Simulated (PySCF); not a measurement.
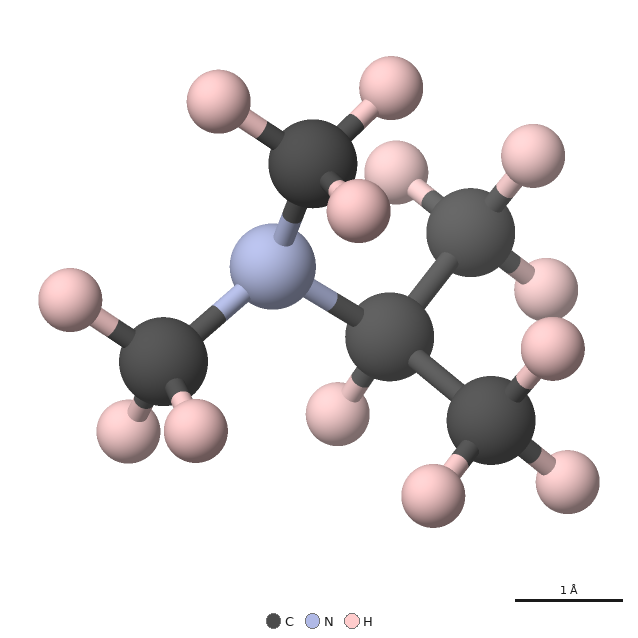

Simulated data, not a measurement (program: PySCF).

A ball-and-stick model of a molecule.

Identify the structure.

It has 19 atoms: 5 carbon, 13 hydrogen and 1 nitrogen (C₅H₁₃N). Its SMILES string is `CC(C)N(C)C`. It has no ring. Among its groups: tertiary amine. The point group is C1. Coordination, clear cases only: 5 C tetrahedral.

The PBE0-D3(BJ)/def2-SVP geometry optimisation behind this (19 atoms in its input) took 70 s of wall time on one thread (processor not recorded).
